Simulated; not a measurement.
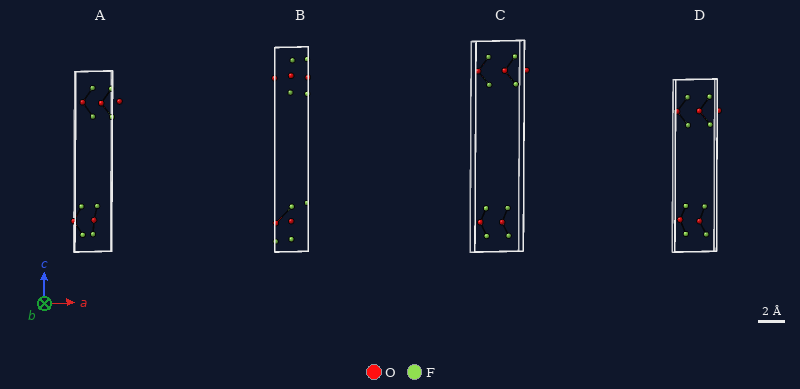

4 geometries from one relaxation of crystalline OF2 (built on the MoS2-164 type type), in shuffled order. The picture is a ball-and-stick view of the cell of the calculation, reduced to other axes, seen along the b axis. Lengths and directions refer to the drawn axes.

Case: shaken.

Computed with an electronic-structure code, DFT, PBEsol, plane waves, PAW. Settings: plane-wave cutoff 420 eV; k-point mesh 8 × 8 × 2; occupations fermi dirac; smearing width 0.05 eV; no spin polarisation; cell and atoms relaxed; force threshold 0.01 eV/Å; at most 120 steps.

### Put them in the order of the run, from the start to the converged end.

B, A, D, C. They are steps 0, 14, 44, 104, at +1268 meV per atom, +142 meV per atom, +30.8 meV per atom relative to the last. After 86 accepted moves (104 points after the start) the energy has fallen by 1268 meV per atom. The largest force component goes from 1.2 to 0.009 eV/Å. Pressure: −2.23 GPa at the start and 0.02 GPa at the end. The line search rejected the trial steps at points 17, 21, 46, 48, 59, 68, 71, 85 and more of the run. At 9 points the geometry stayed and the basis and grid were re-selected for the new cell (energy shift of 43.3 meV per atom at most each time). The atom that moves furthest relative to the cell is an F atom (2.91 Å roughly along +a). Largest moves by element: F 2.91 Å, O 0.89 Å. The volume changes by +103.1 %, with a 2.667 → 3.872 Å (+45.2 %), b 4.580 → 6.259 Å (+36.7 %), c 16.324 → 16.818 Å (+3.0 %), α 88.7° → 88.6°, β 88.7° → 88.6°, γ 89.5° → 96.4°. Among the contacts that change: F–O 1.838 → 3.198 Å, F–O 2.178 → 1.406 Å, F–O 2.127 → 1.405 Å, F–O 2.030 → 1.404 Å. New bonds form: F–O (1.88 → 1.40 Å), F–O (1.95 → 1.41 Å), F–O (2.00 → 1.41 Å), F–O (2.02 → 1.40 Å). The space group stays P1 (No. 1). Cost: 7.4 min on 1 × NVIDIA H100 80GB HBM3 with 2 threads of AMD EPYC 7R13 Processor (Zen 3), on a shared host, peak memory 1.5 GiB.
